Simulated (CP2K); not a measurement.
# Pyridazine: bond lengths and angles

Pyridazine (C₄H₄N₂), its geometry optimised with PBE in CP2K. Hydrogen atoms carry no label.

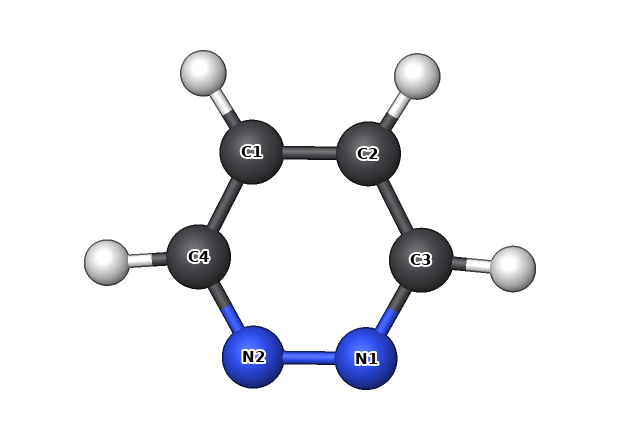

All atoms other than hydrogen lie in one plane, to within 0.01 Å. Among the bonds without hydrogen the shortest is an N–N bond with 1.341 Å, the longest a C–C bond with 1.399 Å.

| bond | length (Å) |
| --- | --- |
| C1–C2 | 1.387 |
| C1–C4 | 1.399 |
| C2–C3 | 1.398 |
| C3–N1 | 1.344 |
| N1–N2 | 1.341 |
| N2–C4 | 1.344 |

```
   angle  degrees
C2–C1–C4    117.0
C1–C2–C3    116.8
C2–C3–N1    123.8
C3–N1–N2    119.4
N1–N2–C4    119.0
C1–C4–N2    124.0
```

Measured cost: 94 s on 4 threads of Arm Neoverse V2, shared host (CP2K, relaxation, PBE, C4H4N2, 10 atoms, basis TZV2P-MOLOPT).
